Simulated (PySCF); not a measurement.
C5H12FNSi

The calculation's input:

```
{"job": {"kind": "nmr", "xc": "PBE0", "basis": "pcSseg-1"}, "charge": 0, "multiplicity": 1}
C      2.785419    -0.736045     0.215297
C      1.454449    -0.942544    -0.496370
C      0.654974     0.349822    -0.603008
C      0.053701     0.870254     0.713064
Si    -1.632737     0.960637    -0.176434
C     -3.122670    -0.119445     0.349397
F     -4.034812     0.650320     1.044357
N     -0.615280     0.152029    -1.298212
H      3.410791    -0.040915    -0.340814
H      3.318308    -1.679392     0.308181
H      2.626761    -0.330150     1.211155
H      1.634276    -1.327499    -1.503225
H      0.851729    -1.678542     0.039094
H      1.266726     1.118305    -1.092651
H      0.481186     1.808965     1.047381
H      0.138828     0.147114     1.518696
H     -2.132798     2.315255    -0.443809
H     -2.859784    -0.951635     1.005085
H     -3.657502    -0.516718    -0.515436
H     -0.626714    -0.039136    -2.286599
```

Run with:

```sh
OMP_NUM_THREADS=1 python probes_run.py task.json out
```

Geometry: GFN2-xTB.

All numbers below come from PBE0/pcSseg-1, SCF density, gas phase, non-relativistic in PySCF 2.14.0.

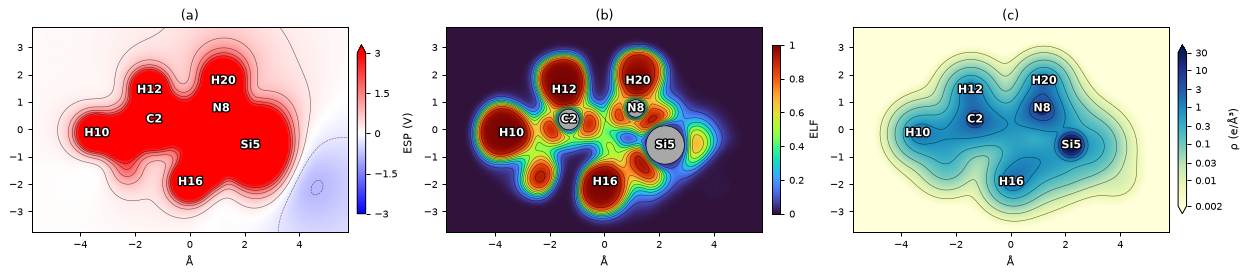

Figure 1. (a) molecular electrostatic potential; (b) electron localisation function; (c) electron density on the plane of atoms Si5, N8 and H20. Grey discs cover the atomic cores in the ELF map.

**What does the map show?**

Atoms in the plane: C, Si, N and H.
Si–N (1.72 Å): ρ at the midpoint is about 1.1 e/Å³; the ELF peaks at about 0.90 between the atoms: a shared but strongly polarised pair.
N–H (1.01 Å): the density is about 2.8 e/Å³ at the midpoint; the ELF climbs to about 1 towards the hydrogen, as it does in any bond to H: an ordinary covalent bond to hydrogen.
C–H (1.09 Å): the density is about 2 e/Å³ at the midpoint; the ELF climbs to about 1 towards the hydrogen: an ordinary covalent bond to hydrogen.
In this plane, outside the dense part of the molecule, the potential is most negative (−0.8 V) near F7, which lies off the plane.

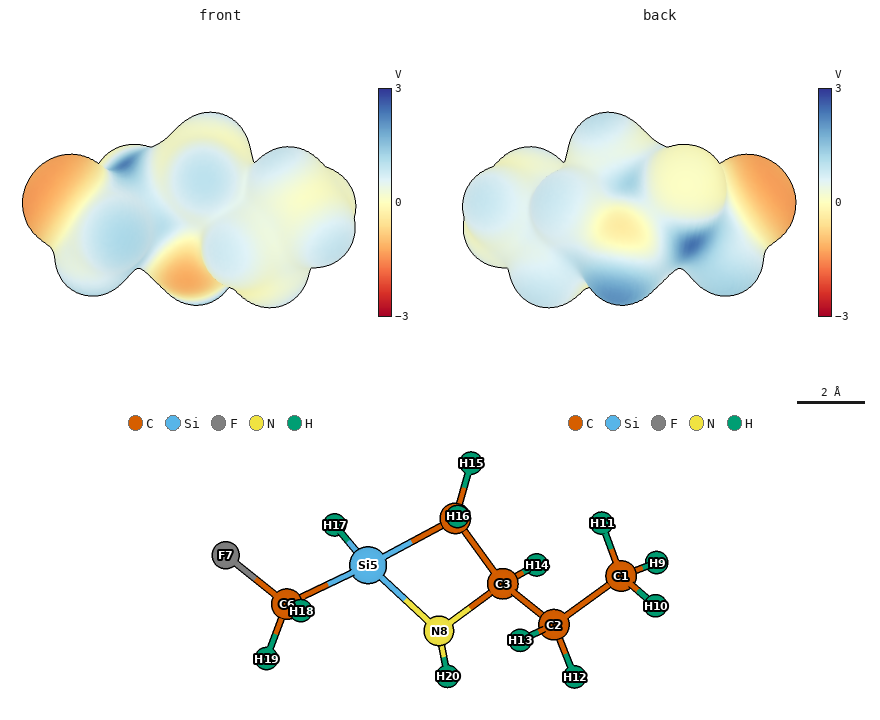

Figure 2. The molecular electrostatic potential painted on the density surface at 0.004 e/bohr³, seen from the front and from behind; red is negative and blue positive. The bare structure is drawn below in the same view.

**Describe the electrostatic potential map.**

The most negative region (about −1.3 V) lies over F7, the most positive (about +2.2 V) over Si5.

**How polar is the molecule by this calculation?**

Its dipole moment is 2.30 D.

Time and hardware: the PBE0/pcSseg-1 NMR shielding run behind this (20 atoms in its input) needed 2.3 min on one thread of Intel Xeon at 2.5 GHz, with a peak memory of 0.91 GiB. The host was shared with other jobs, which can slow a run.
